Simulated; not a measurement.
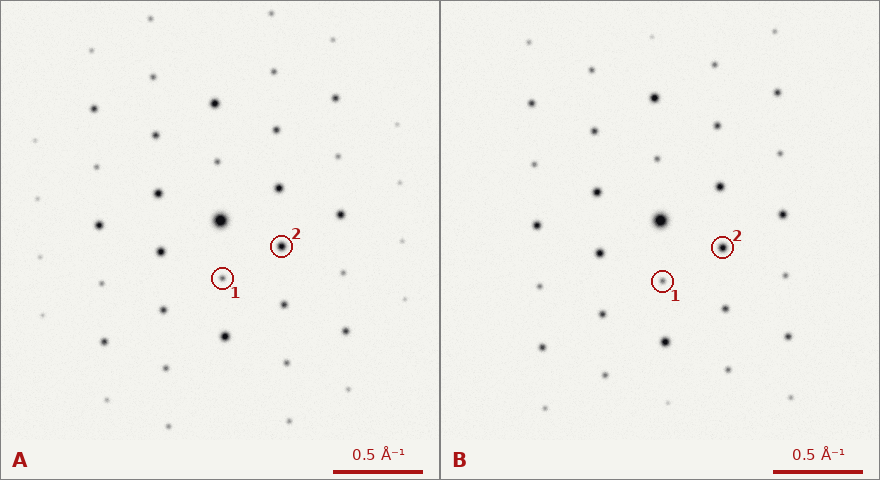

Kinematic electron diffraction patterns (120 kV, B = 0.5 Å², same scale) along [111] of the run's own cell, for the start and the end of one relaxation of CaAl2Cu2 with DFT, PAW plane waves, r2scan. k mesh 6×6×6. The start is a generated model structure, and the relaxation ends in the nearest stationary point of its symmetry, not necessarily the ground state. Spot 1 is -1 1 0 and spot 2 is -1 0 1 in both.

Start structure:

```
Cu Al Ca
1.0
     0.00000    4.07936    0.00000
     4.07936    0.00000    0.00000
     2.03968    2.03968   -4.94803
Cu Al Ca
2 2 1
Cartesian
  4.0794 2.0397 -2.4740
  2.0397 4.0794 -2.4740
  2.0397 2.0397 -1.2756
  4.0794 4.0794 -3.6724
  0.0000 0.0000 0.0000
```

Which pattern belongs to the start structure, and which to the relaxed one?

Answer. B is the start: its cell gives d(1) = 2.885 Å, d(2) = 2.565 Å and an angle of 63.6°. A is the relaxed structure, with d(1) = 3.021 Å (+4.7 %), d(2) = 2.625 Å (+2.4 %) and 64.2°.

Summarise the relaxation behind the change.

Answer. The volume changed by +10.7 % to 18.23 Å³ an atom; with the mean shift removed, the atoms moved by up to 0.05 Å relative to the cell; the space group stayed I4/mmm (No. 139); the free energy fell by 46 meV an atom. Relaxed cell: a = 4.273 Å, b = 4.273 Å, c = 5.835 Å, α = 68.52°, β = 68.52°, γ = 90.00°.

Time and hardware: the run behind this (5 atoms in its input) needed 2.1 min of wall time on 2 threads of Arm Neoverse N1, with a peak memory of 0.63 GiB. The command was `dft run input.yaml --threads 2 --pin off --max-ram 2560MiB --backend cpu --events-out ev --progress --plain --runs-dir out`. The host was shared, so the time is rough. The program was a development build.
